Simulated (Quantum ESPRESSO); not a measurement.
# Energy and gap at +3 % biaxial strain: 1T-HfSSe, 1 layer

Method. Quantum ESPRESSO 7.5 driven by ASE, PBE, GBRV ultrasoft, ESM (bc1); atomic heights clamped; cell area 11.926 Å² at zero strain.

| strain (%) | energy (meV a cell) | gap on the mesh (eV) |
| --- | --- | --- |
| −3 | 90.97 | 0.582 |
| −1.5 | 21.57 | 0.730 |
| 0 | 0.00 | 0.862 |
| +1.5 | 21.65 | 0.978 |

One more run was made and is withheld. What are energy and gap at +3 %, and how stiff is the sheet?

**Worked estimate.** About zero, E'' = (21.57 + 21.65 − 2 × 0.00)/1.5² = 19.21 meV per %² and E' = (21.65 − 21.57)/3 = 0.03 meV per %. With E = A K ε², where K = (C11 + C22)/2 + C12 (C11 + C12 for a hexagonal sheet), K = 19.21 × 10/(2 × 11.926) × 16.02 = 129 N/m. The parabola gives E(+3 %) = 0.00 + 3 × (0.03) + 4.5 × 19.21 = 86.5 meV. Continuing the last slope, the gap is 2 × 0.978 − 0.862 = 1.094 eV.

What the calculation gave: E = 82.6 meV and the gap 1.080 eV. The parabola misses by +3.9 meV, too high, since bonds soften under tension. The gap's line misses by +0.014 eV.

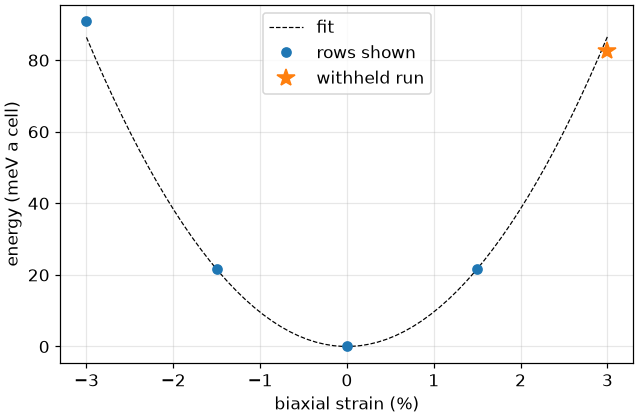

The rows shown, the fit and the withheld run.

Caveats: Clamped heights stiffen sheets with several planes. Semilocal gap, no spin-orbit coupling.

The run (Quantum ESPRESSO, whole script of 5 runs, PBE, HfSeS, k-mesh 12×12×1, cutoff 40 Ry) took 6.5 min on 2 MPI ranks of Arm Neoverse V2, shared host.
